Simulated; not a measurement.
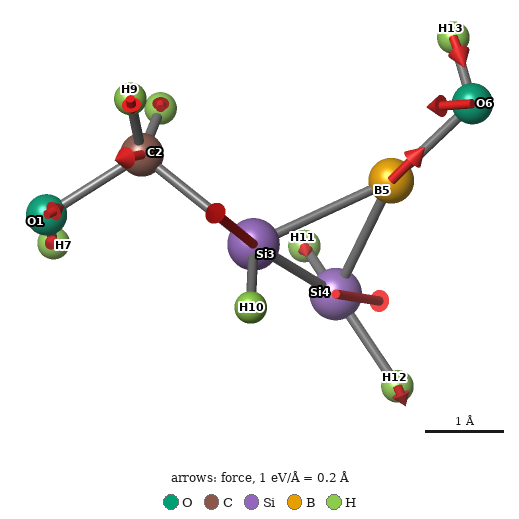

Starting geometry of CH₇BO₂Si₂ with the computed forces as red arrows. The picture is a ball-and-stick view, seen at a tilt.

The run was meant to prepare an end point of a later path (torsion) calculation, from a guessed geometry; whether the relaxed structure still is that end point isn't judged here.

These are results of RKS PBE0-D4/def2-SVP, not measurements.

Input
```yaml
crystal:
  periodic: [false, false, false]
  atoms:
    - { symbol: O, position_ang: [0.6021, -1.7761, 2.0388] }
    - { symbol: C, position_ang: [0.1651, -0.455, 1.607] }
    - { symbol: Si, position_ang: [0.8586, -0.0829, -0.0933] }
    - { symbol: Si, position_ang: [-0.2634, -0.5427, -1.6654] }
    - { symbol: B, position_ang: [-0.1417, 1.3495, -1.0499] }
    - { symbol: O, position_ang: [-0.5036, 2.7804, -1.1656] }
    - { symbol: H, position_ang: [0.015, -2.3725, 1.5289] }
    - { symbol: H, position_ang: [-0.9016, -0.3478, 1.5689] }
    - { symbol: H, position_ang: [0.5623, 0.3135, 2.37] }
    - { symbol: H, position_ang: [2.3496, 0.0008, -0.2412] }
    - { symbol: H, position_ang: [-1.6858, -1.0743, -1.3254] }
    - { symbol: H, position_ang: [0.3076, -0.7272, -2.9629] }
    - { symbol: H, position_ang: [-1.3439, 2.8994, -0.5951] }
basis:
  gaussian: { orbitals: def2-SVP }
hamiltonian:
  xc: pbe0
  dispersion: d4
relax:
  f_tol: 0.015
  max_steps: 40
```

Command:
```bash
dft run input.yaml --threads 2 --pin off --max-ram 3072MiB --backend cpu --events-out ev --progress --plain --runs-dir out
```

**Is this structure relaxed? If not, where do the atoms go?**

It isn't relaxed: the largest force vector, on Si3, is 7.29 eV/Å. The final displacements have little in common with the starting forces (cosine between the two patterns 0.27). Over 23 accepted moves (25 points after the start) the energy falls by 245.2 kJ/mol. The largest force component goes from 5.5 to 0.012 eV/Å. The line search rejected the trial steps at points 6, 9 of the run, counted from 0. The largest move after the best rigid fit is that of H13, 1.41 Å. By element the largest moves are H 1.41 Å, Si 0.50 Å, B 0.32 Å, O 0.31 Å, C 0.23 Å. Among the contacts that change: Si3–Si4 1.985 → 2.377 Å, B5–O6 1.480 → 1.341 Å, Si4–H12 1.430 → 1.495 Å, Si4–H11 1.556 → 1.498 Å. Among the angles between lasting bonds that change: C2–Si3–Si4 117.6° → 104.0°, Si3–B5–Si4 59.8° → 72.8°, B5–Si4–H12 112.2° → 124.8°. Among other motions, torsion angles change about O1–C2 by about 25°.

The PBE0-D4/def2-SVP relaxation behind this (13 atoms in its input) took 2 min (wall time) on 2 threads of AMD EPYC 7R43 (Zen 3), with a peak memory of 0.32 GiB. The host was shared with other jobs. The program was a development build.
